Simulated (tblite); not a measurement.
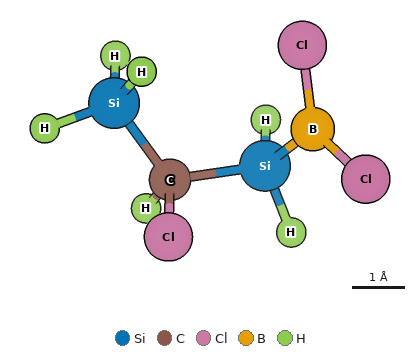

*The input geometry (ball-and-stick view, seen at a tilt).*

Bond lengths as drawn: B–Cl 1.72 Å, B–Si 1.99 Å, C–Cl 1.81 Å, C–H 1.09 Å, C–Si 1.91 to 1.92 Å and H–Si 1.46 to 1.47 Å.

# CH₆BCl₃Si₂: frequency calculation

- system: CH₆BCl₃Si₂, SMILES [SiH3][C@H](Cl)[SiH2]B(Cl)Cl
- method: GFN2-xTB harmonic vibrations, gas phase (tblite 0.8.0)

It belongs to a series of runs on one base structure; here: H on C replaced by Cl.

Input
```
{"job": {"kind": "ir", "xc": "GFN2-xTB", "basis": "xTB"}, "charge": 0, "multiplicity": 1}
Si    -1.651546     0.396595     1.040639
C     -0.848996    -0.594221    -0.383912
Cl    -0.376977    -2.193359     0.308404
Si     0.726253     0.087660    -1.241706
B      2.207968     0.193896     0.082363
Cl     3.502257    -0.932995     0.089806
Cl     2.244116     1.426904     1.284521
H     -2.830099    -0.343062     1.489137
H     -0.686306     0.518951     2.128402
H     -2.027739     1.702919     0.500359
H     -1.598222    -0.826338    -1.139616
H      0.329840     1.383805    -1.813876
H      1.005064    -0.820269    -2.362249
```

The first line tells a small driver script what to run in tblite; the rest is the geometry in Å.

Run as:
```bash
OMP_NUM_THREADS=1 python <driver script> task.json out
```

Output
```
mode    cm-1     km/mol
  1      12.0      0.08
  2      30.3      0.55
  3      58.0      0.22
  4     116.6      0.54
  5     134.9      0.09
  6     153.8      0.50
  7     158.1      2.82
  8     224.7      5.52
  9     242.5      3.98
 10     358.4      6.69
 11     391.0      3.40
 12     456.1     31.31
 13     488.4     17.36
 14     526.8     25.48
 15     570.2      3.89
 16     596.8     24.81
 17     709.8    316.39
 18     715.0     20.18
 19     740.6    125.97
 20     754.8    220.44
 21     776.7    301.62
 22     783.1    116.67
 23     791.0    303.62
 24     827.4     39.25
 25     851.5     10.58
 26    1072.3     35.57
 27    1142.8     11.11
 28    2207.0    283.91
 29    2234.6    194.61
 30    2272.1    318.53
 31    2281.5    295.65
 32    2302.8    223.61
 33    2956.3     12.53
```

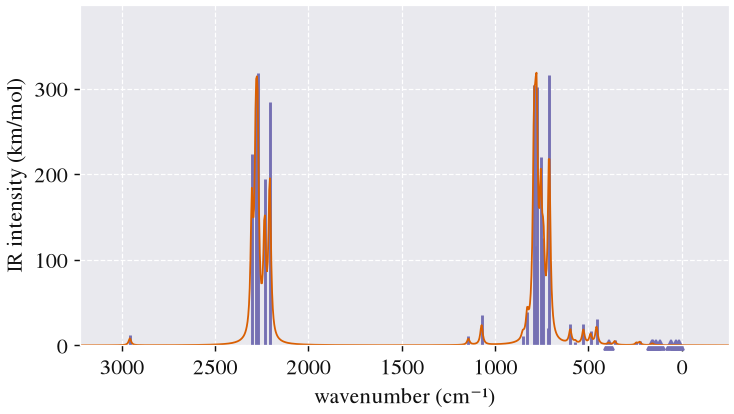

*Harmonic infrared spectrum, unscaled: sticks (degenerate modes added up, dark ones marked on the axis) with a Lorentzian envelope of 16 cm⁻¹ full width, scaled to the tallest stick.*

33 modes from 12 to 2956 cm⁻¹, none imaginary. The strongest line is at 2272 cm⁻¹ (319 km/mol).

Summary

- outcome: converged
- total energy: −641.7198 eV
- zero-point energy: 39.9390 kcal/mol
- hardware: 1 CPU thread, shared host
- wall time: 0.67 s
- peak memory: 0.18 GiB

Hardware: one thread of Arm Neoverse V1. The machine was shared with other jobs.
